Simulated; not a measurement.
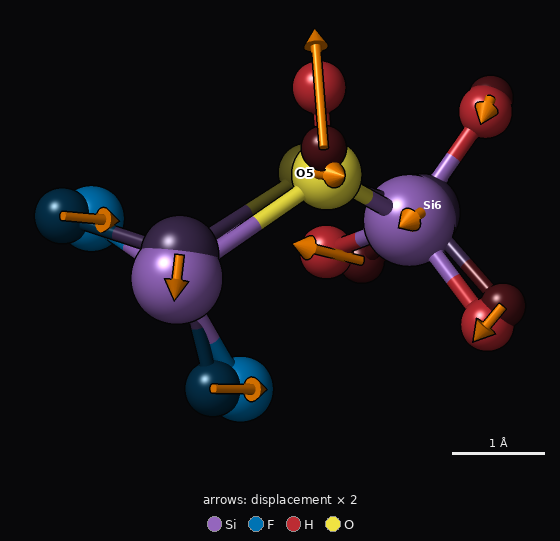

This is a relaxation of Si2H4OF2 (started from a transition state, displaced along its imaginary mode). The starting structure is drawn faded, the final one solid; orange arrows show the displacements, 2 times their true length. The two geometries are superimposed by the best rigid fit.

Style: ball-and-stick. Shown at a tilt.

Theory: RKS PBE0-D4/def2-TZVP.

The input:
```yaml
crystal:
  periodic: [false, false, false]
  atoms:
    - {symbol: Si, position_ang: [-1.555890, -1.345234, 0.061493]}
    - {symbol: F, position_ang: [-0.347118, -2.034913, 0.861996]}
    - {symbol: F, position_ang: [-1.421141, -1.993231, -1.409696]}
    - {symbol: H, position_ang: [-1.345357, 0.597142, 0.142728]}
    - {symbol: O, position_ang: [-0.576976, 0.312245, -0.252688]}
    - {symbol: Si, position_ang: [1.004858, 0.973152, 0.085214]}
    - {symbol: H, position_ang: [0.989135, 2.373168, -0.412007]}
    - {symbol: H, position_ang: [1.218834, 0.942572, 1.551652]}
    - {symbol: H, position_ang: [2.033554, 0.175298, -0.628792]}
basis:
  gaussian: {orbitals: def2-TZVP}
hamiltonian: {xc: pbe0, dispersion: d4}
relax: {f_tol: 0.005, max_steps: 200}
```

Launched with:
```bash
dft run in.yaml --threads 4 --pin off --events-out ev --progress --plain --max-ram 9574MiB
```

Question: What did the optimiser do to the structure, and how much energy did it gain?

Answer: After 27 accepted moves (30 points after the start) the energy has fallen by 0.594 eV. The largest force component goes from 4.1 to 0.0024 eV/Å. The line search rejected the trial steps at points 10, 21, 23 of the run, counted from 0. The forces were under the threshold at step 11 (counted from 0), but the run went on from there. The atom that moves furthest after the best rigid fit is H4 (0.75 Å). By element the largest moves are H 0.75 Å, F 0.41 Å, O 0.41 Å, Si 0.26 Å. Some distances before and after: Si1–H4 1.955 → 2.647 Å, Si1–O5 1.950 → 2.101 Å, H4–O5 0.910 → 0.962 Å, O5–Si6 1.747 → 1.704 Å. Bond angles that change, for instance: Si1–O5–H4 76.8° → 114.4°, Si1–O5–Si6 138.1° → 121.2°, F2–Si1–O5 93.9° → 83.7°. The run took 82 s on 4 threads of Arm Neoverse V2, with other jobs on the host.
